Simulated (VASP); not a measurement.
# Hf(101̄0), layer by layer

A slab of 12 layers with Hf(101̄0) faces, relaxed. Computed with PBEsol in VASP (a plane-wave cutoff of 320 eV and 10 × 6 × 1 k-points). The map gives each layer's density of states an atom. Energies come in steps of 0.2 eV.

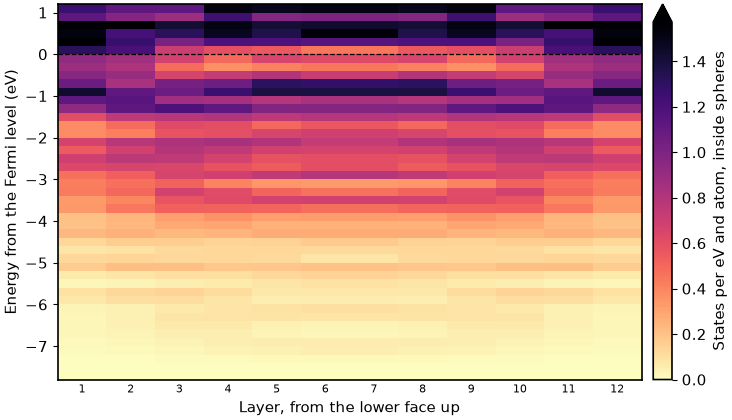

On average between 0 and 1 eV the outermost layers have 1.5 states per eV and atom, the middle layer 1.1. Between −4 and −2 eV the outermost layers have 0.48 states per eV and atom on average, the middle layer 0.57. Spin–orbit coupling is left out.

The run (VASP, SCF, PBEsol, Hf, 12 atoms, k-mesh 10×6×1, cutoff 320 eV) took 2.6 min on 4 MPI ranks of AMD EPYC 7R43 (Zen 3), shared host.
